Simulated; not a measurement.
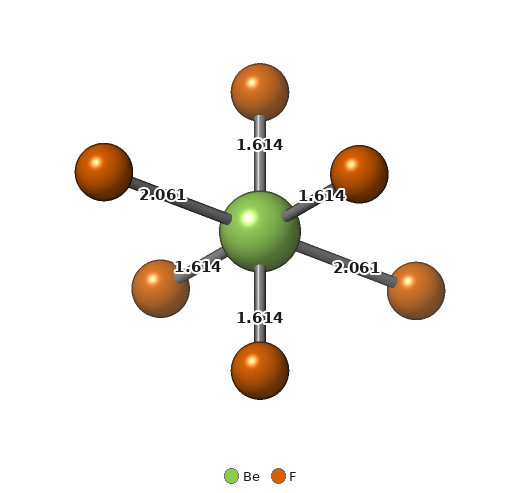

The surroundings of site Be1 (at 0.000, 0.000, 0.000) in BeAgF4 (P4/mmm, No. 123), with bond lengths in Å.

Origin of the cell: coordinates from a relaxation with DFT PBE, scalar-relativistic, plane waves, PAW; the starting structure was generated, so it need not be a known form of this composition.

```yaml
crystal:
  lattice:
    - [3.22836, 0.00000, 0.00000]
    - [0.00000, 3.22836, 0.00000]
    - [0.00000, 0.00000, 6.55306]
  atoms:
    - { symbol: Be, position: [0.00000, 0.00000, 0.00000] }
    - { symbol: Ag, position: [0.50000, 0.50000, 0.50000] }
    - { symbol: F, position: [0.00000, 0.00000, 0.68545] }
    - { symbol: F, position: [0.50000, 0.00000, 0.00000] }
    - { symbol: F, position: [0.00000, 0.50000, 0.00000] }
    - { symbol: F, position: [0.00000, 0.00000, 0.31455] }
```

Bond valence s = exp((R0 − d)/b), R0 fitted to published crystal structures with b = 0.37 Å; R0 in Å: Be2+–F 1.279.

Calculate the bond-valence sum of Be1 from the bonds drawn.

4 × 0.404 + 2 × 0.121 = 1.86 v.u., against a formal valence of 2: underbonded (bonds long for this ion) by 0.14.

Further R0 (Å): Ag2+–F 1.768.

And over the whole structure?

```
site              x, y, z  formal valence  bond-valence sum  difference
 Be1  0.000, 0.000, 0.000              +2              1.88       -0.12
 Ag1  0.500, 0.500, 0.500              +2              0.93       -1.07
  F1  0.000, 0.000, 0.685              −1              0.56       -0.44
  F2  0.500, 0.000, 0.000              −1              0.84       -0.16
```

These sums include all anions within 5 Å. The global instability index (root mean square of the differences over all atoms) is 0.52 v.u.: above 0.2, which by the usual rule of thumb marks a strained structure, or a parameter that doesn't suit the bond. Cells relaxed with PBE tend to have slightly long bonds, which would lower such sums; a cell held at other lengths needn't follow.

Cost: the PBE cell relaxation behind this (6 atoms in its input) took 70 s of wall time on one thread of Arm Neoverse V2, with a peak memory of 0.46 GiB. Command: `dft run input.yaml --threads 1 --pin off --max-ram 2048MiB --backend cpu --events-out ev --progress --plain --runs-dir out`. The host was shared, and the program was a development build.
